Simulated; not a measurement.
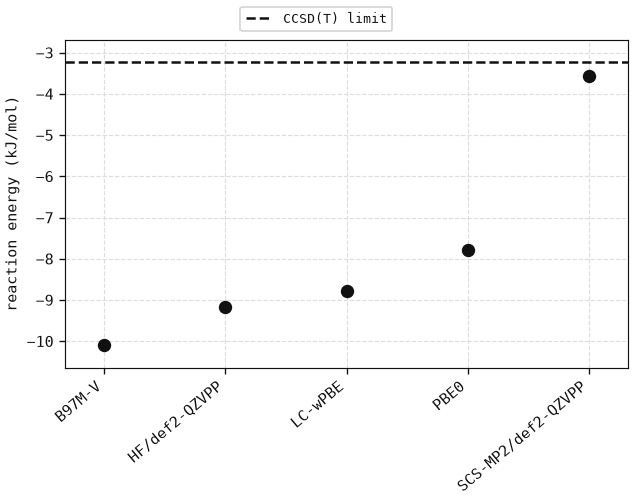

Electronic reaction energy of C₂H₄BBr (BrB1CC1) + HCl (Cl) → C₂H₄BCl (ClB1CC1) + HBr (Br) (SMILES in brackets) at several levels (functionals in def2-TZVPP unless a basis is named), isolated molecules at PBE0-D4 triple-zeta geometries, minima by their frequencies, no zero-point or thermal terms. The line is frozen-core CCSD(T) at the basis limit (MP2 extrapolated from triple and quadruple zeta, plus CCSD(T) less MP2 in a smaller set). No dispersion term is added to LC-wPBE and PBE0. The distance of SCS-MP2/def2-QZVPP to the limit includes basis error.

**Which level comes closest to the line (CCSD(T) limit), and which misses most?**

Closest SCS-MP2/def2-QZVPP (−3.6 kJ/mol), against −3.2 kJ/mol; farthest B97M-V (−10.1 kJ/mol).

**Give the values.**

| level | kJ/mol | less CCSD(T) limit |
| --- | --- | --- |
| B97M-V | −10.1 | −6.9 |
| HF/def2-QZVPP | −9.2 | −5.9 |
| LC-wPBE | −8.8 | −5.6 |
| PBE0 | −7.8 | −4.6 |
| SCS-MP2/def2-QZVPP | −3.6 | −0.3 |
| CCSD(T) limit | −3.2 | 0.0 |

Known limits of this run: no scalar relativity up to krypton; outer-core shells are correlated without core-valence functions, which makes the correlated values less sure.
